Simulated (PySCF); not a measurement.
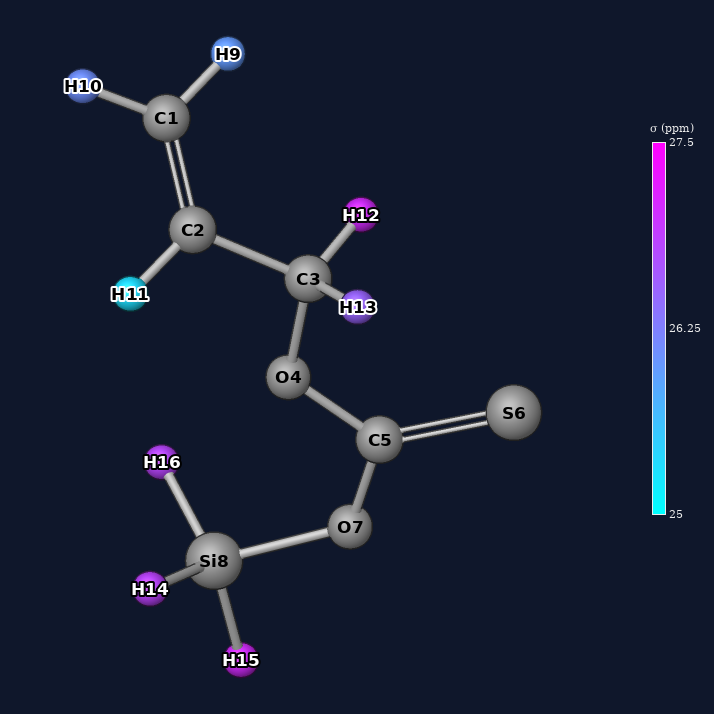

Atoms are coloured by their isotropic NMR shieldings (H only, the others grey). Computed geometry: GFN2-xTB optimisation. No frequency run is at hand to confirm it as a minimum. Level of theory: GIAO PBE0/pcSseg-1 NMR shielding, non-relativistic, gas phase (PySCF 2.14.0).

List the isotropic NMR shieldings of the H atoms.

| atom | σ (ppm) |
| --- | --- |
| H9 | 25.98 |
| H10 | 26.09 |
| H11 | 25.32 |
| H12 | 27.08 |
| H13 | 26.51 |
| H14 | 26.84 |
| H15 | 27.06 |
| H16 | 26.81 |

The geometry is semi-empirical. Around Si such bond lengths and angles can be off by a tenth of an ångström or more and by several degrees, and values that hang on the shape move with them.

Cost: the PBE0/pcSseg-1 NMR shielding run behind this (16 atoms in its input) took 25 s (wall time) on one thread of Arm Neoverse V2, with a peak memory of 0.84 GiB. The host was shared with other jobs, which can slow a run.
